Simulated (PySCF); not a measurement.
# GaMe2(OH) (C₂H₇GaO): electronic structure

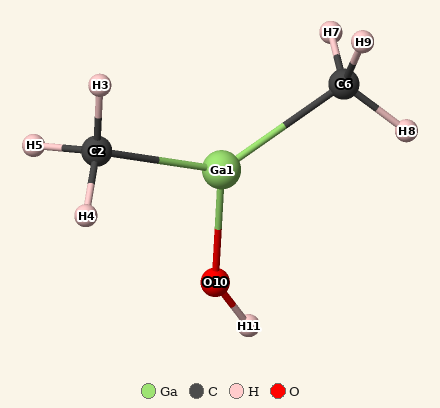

The molecule, with its atoms numbered as below. No frequency check shows the geometry to be a minimum.

Cartesian coordinates (Å):

```
Ga1      0.0118    0.0152    0.0038
C2      -1.8115    0.9179   -0.0031
H3      -1.7363    1.9990    0.1129
H4      -2.4138    0.5084    0.8094
H5      -2.3194    0.6971   -0.9432
C6       1.9328    0.7330   -0.0020
H7       2.2600    0.9226   -1.0261
H8       2.6037   -0.0060    0.4411
H9       2.0127    1.6656    0.5554
O10     -0.2163   -1.7026   -0.0029
H11      0.2286   -2.5434   -0.0113
```

Part 1: Bonding charge

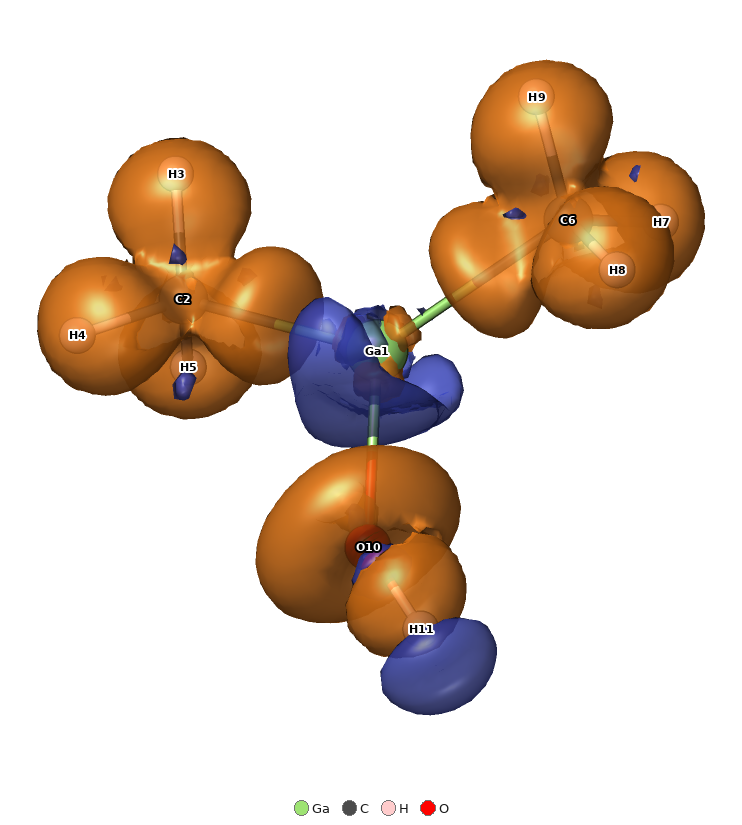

Deformation density (molecule less spherical, spin-averaged free atoms at the same positions), surfaces at ±0.07 e/Å³; orange: gain, blue: loss.

Level of theory: PBE/def2-SVP (PySCF), at a geometry from GFN2-xTB.

**Describe the bonding that the map shows.**

The five largest and four smallest: O10–H11: +0.72 e/Å³ at the bond critical point (bond length 0.95 Å, Mayer order 1.0). C2–H3: +0.61 e/Å³ at the bond critical point (bond length 1.09 Å, Mayer order 1.0). C6–H9: +0.61 e/Å³ at the bond critical point (bond length 1.09 Å, Mayer order 1.0). C2–H4: +0.60 e/Å³ at the bond critical point (bond length 1.09 Å, Mayer order 1.0). C6–H8: +0.60 e/Å³ at the bond critical point (bond length 1.09 Å, Mayer order 1.0). C6–H7: +0.60 e/Å³ at the bond critical point (bond length 1.09 Å, Mayer order 1.0). Ga1–C2: +0.15 e/Å³ at the bond critical point (bond length 2.04 Å, Mayer order 0.9). Ga1–C6: +0.14 e/Å³ at the bond critical point (bond length 2.05 Å, Mayer order 0.9). Ga1–O10: −0.02 e/Å³ at the bond critical point (bond length 1.73 Å, Mayer order 1.2); up to 0.6 Å beside the axis the gain reaches +0.19 e/Å³. In all, 2.1 electrons gather in the regions of gain relative to the promolecule. A small or negative value marks a very polar bond, one between electron-rich atoms, whose free-atom densities already overlap strongly, a long bond to a heavier atom, or a closed-shell contact such as a hydrogen bond.

Part 2: Bond critical points

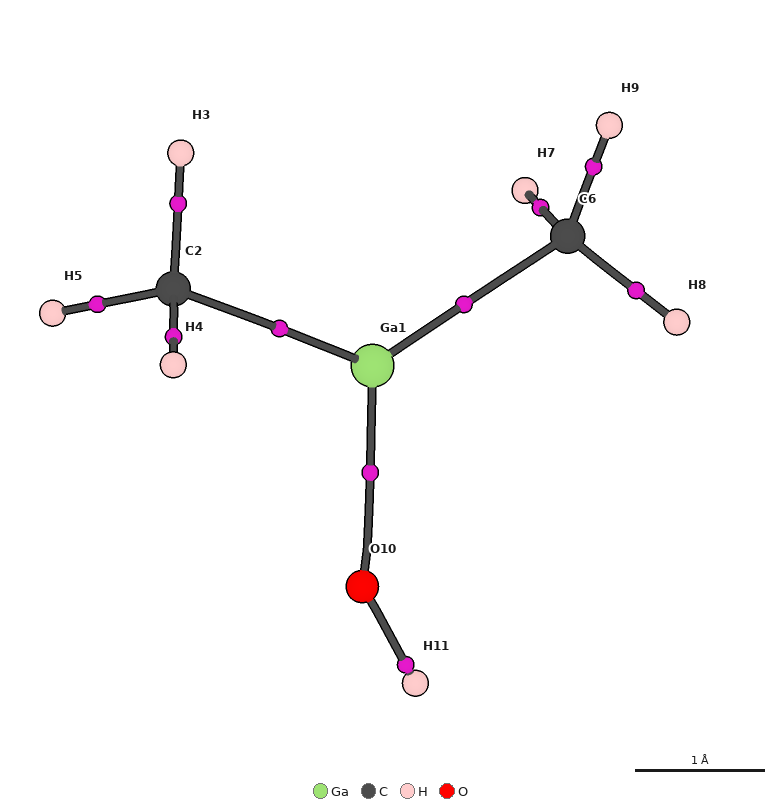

Molecular graph of the electron density (QTAIM): bond paths, bond critical points (magenta), ring points (cyan, if any); weak paths are dashed.

**How many critical points of each kind are there, and does the count close?**

11 nuclei, 10 bond, 0 ring and 0 cage critical points: 11 − 10 + 0 − 0 = 1, as the Poincaré–Hopf relation requires.

**Give the properties at the bond critical points.**

```
   bond  length (Å)  ρ (a.u.)  ∇²ρ (a.u.)     ε  H (a.u.)
O10–H11       0.951     0.357       −2.32  0.00    −0.657
  C2–H3       1.090     0.269       −0.95  0.03    −0.284
  C6–H9       1.089     0.268       −0.94  0.03    −0.284
  C2–H4       1.091     0.267       −0.94  0.03    −0.282
  C6–H8       1.092     0.267       −0.93  0.03    −0.281
  C2–H5       1.091     0.267       −0.93  0.03    −0.281
  C6–H7       1.092     0.266       −0.93  0.03    −0.280
Ga1–O10       1.733     0.137       +0.99  0.04    −0.018
 Ga1–C2       2.035     0.103       +0.11  0.00    −0.047
 Ga1–C6       2.051     0.100       +0.11  0.01    −0.045
```

**What kind of interaction is O10–H11?**

Shared-shell (covalent): ρ = 0.357, ∇²ρ = −2.32, H = −0.657 a.u.

Part 3: Local ionisation energy

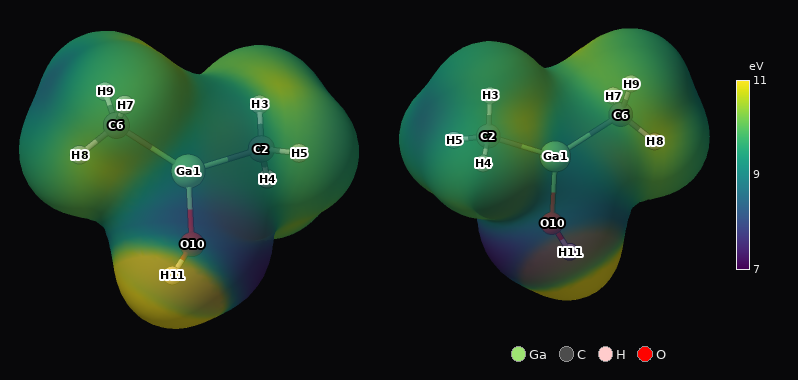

Average local ionisation energy on the surface of electron density 0.001 a.u. (back view left, front view right).

**Locate the minima of the map.**

The lowest value is 7.5 eV, 1.8 Å from O10. Further minima include 8.6 eV, near H9 (1.78 Å), H8 (1.87 Å), C6 (1.96 Å) and H7 (1.98 Å); 8.7 eV, near H4 (1.75 Å), H3 (1.91 Å), H5 (1.94 Å) and C2 (1.94 Å). For comparison, the highest occupied orbital lies at −5.8 eV.

Part 4: Localised orbitals

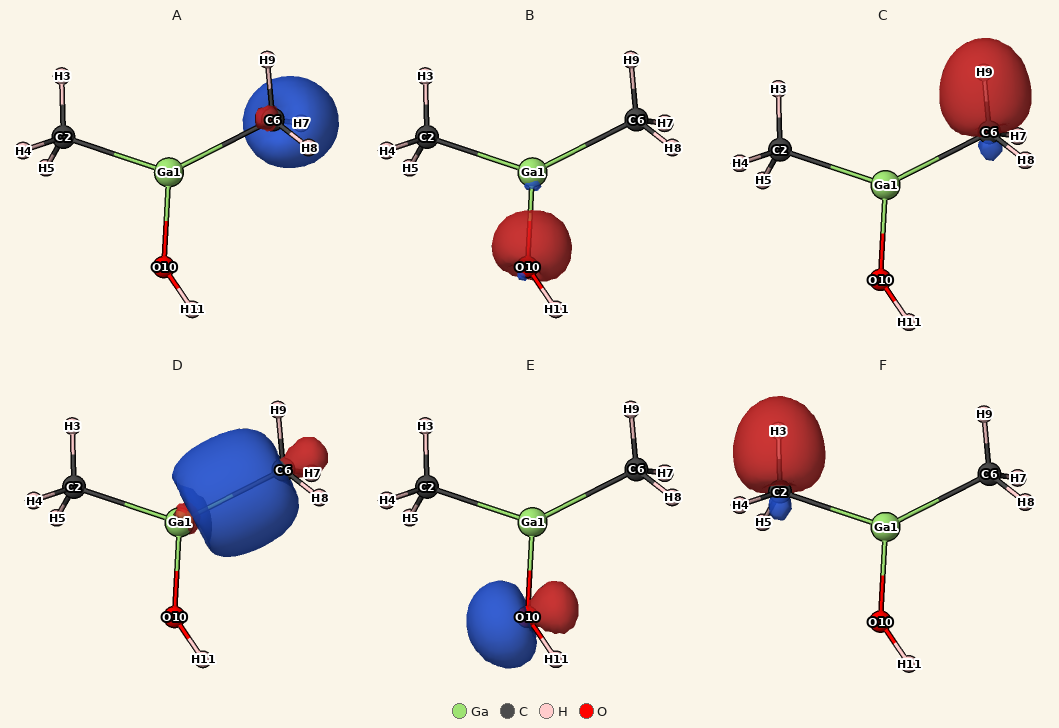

Pipek–Mezey orbitals, occupied; each surface holds about 70 % of the orbital's density. Energies are diagonal elements of the Fock matrix.

Level of theory: r2SCAN/aug-cc-pVDZ (PySCF), at a geometry from GFN2-xTB.

**What does each orbital represent in a Lewis picture?**

By panel:
- A: σ bond C6–H7 (C6 55 %, H7 43 %; −12.0 eV)
- B: pair mostly on O10, shared in part with Ga1 (O10 80 %, Ga1 19 %; −17.6 eV)
- C: σ bond C6–H9 (C6 55 %, H9 44 %; −11.9 eV)
- D: σ bond C6–Ga1 (C6 61 %, Ga1 38 %; −9.5 eV)
- E: lone pair on O10 (sp4.6-type) (O10 97 %; −9.1 eV)
- F: σ bond C2–H3 (C2 55 %, H3 44 %; −11.9 eV)

Of two timed runs behind this (inputs of 11 atoms), the shorter took 29 s of wall time and the longer 50 s, on one thread of Intel Xeon at 2.7 GHz. The hosts were shared with other jobs.
